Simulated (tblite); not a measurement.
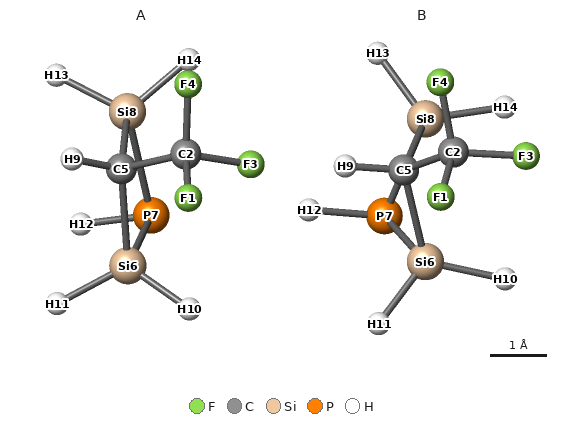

Two geometries of C₂H₆F₃PSi₂, drawn at one scale. One is the start of a relaxation, the other its converged end. A ball-and-stick model, seen from a free direction.

Level of theory: GFN2-xTB geometry optimisation, gas phase in tblite. 

Q: Which of the two is the end point?

A: Structure A is the relaxed one. The largest move after the best rigid fit is that of H12, 1.32 Å. Largest moves by element: H 1.32 Å, P 0.86 Å, F 0.53 Å, Si 0.34 Å, C 0.29 Å. Some distances before and after: Si6–P7 2.213 → 2.268 Å, C5–Si8 1.879 → 1.931 Å, C5–Si6 1.890 → 1.931 Å, P7–Si8 2.226 → 2.267 Å. Bond angles that change, for instance: P7–Si8–H13 110.5° → 117.2°, Si6–C5–Si8 91.3° → 97.7°, P7–Si6–H11 111.0° → 117.3°. Among other motions, torsion angles change about C5–Si6 by about 40°, C5–Si8 by about 40°, Si6–P7 by about 35°. Over 73 geometry steps the energy falls by 9.38 kcal/mol.

The GFN2-xTB geometry optimisation behind this (14 atoms in its input) needed 0.5 s of wall time on one thread of Arm Neoverse V2, with a peak memory of 0.18 GiB. The host was shared with other jobs, which can slow a run.
